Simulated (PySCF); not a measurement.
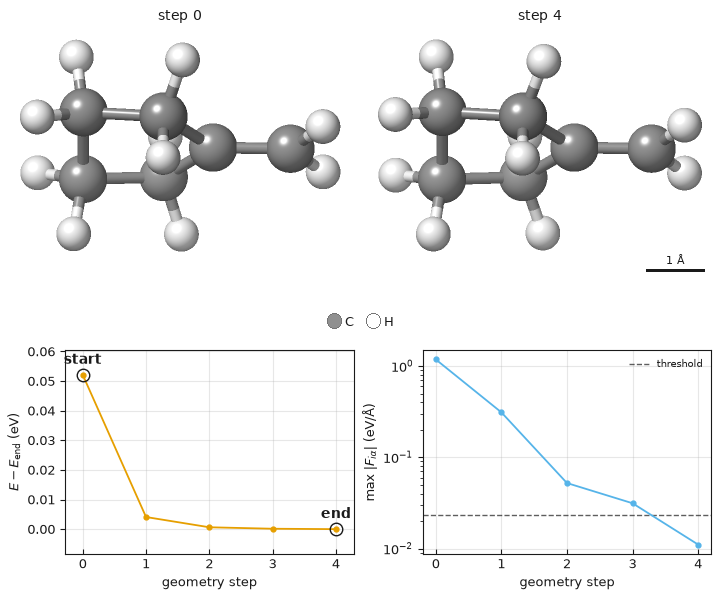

First and last geometry of a relaxation of C6H10, with the history of the run. The picture is a ball-and-stick view, seen from a free direction.

The start comes from MMFF94s.

The calculation used PBE0-D3(BJ)/def2-SVP geometry optimisation, gas phase (PySCF). 

> What do the curves and the structures tell?

It converged. After 4 geometry steps the energy has fallen by 0.052 eV. Largest force component: 1.2 eV/Å at the start, 0.011 eV/Å at the end. The largest moves after the best rigid fit, 0.055 Å, are those of H atoms. Largest moves by element: H 0.055 Å, C 0.023 Å. Among the contacts that change: C–C 1.504 → 1.516 Å, C–H 1.096 → 1.105 Å, C–H 1.086 → 1.094 Å, C–C 1.524 → 1.531 Å. Among the angles between lasting bonds that change: H–C–H 109.3° → 106.7°, C–C–H 111.4° → 113.8°, C–C–C 110.6° → 108.3°.

| step | E − E(0), eV | largest force component, eV/Å |
| --- | --- | --- |
| 0 | 0.0000 | 1.1825 |
| 1 | -0.0480 | 0.3112 |
| 2 | -0.0515 | 0.0522 |
| 3 | -0.0520 | 0.0314 |
| 4 | -0.0521 | 0.0111 |

Time and hardware: the PBE0-D3(BJ)/def2-SVP geometry optimisation behind this (16 atoms in its input) took 35 s on one thread (processor not recorded).
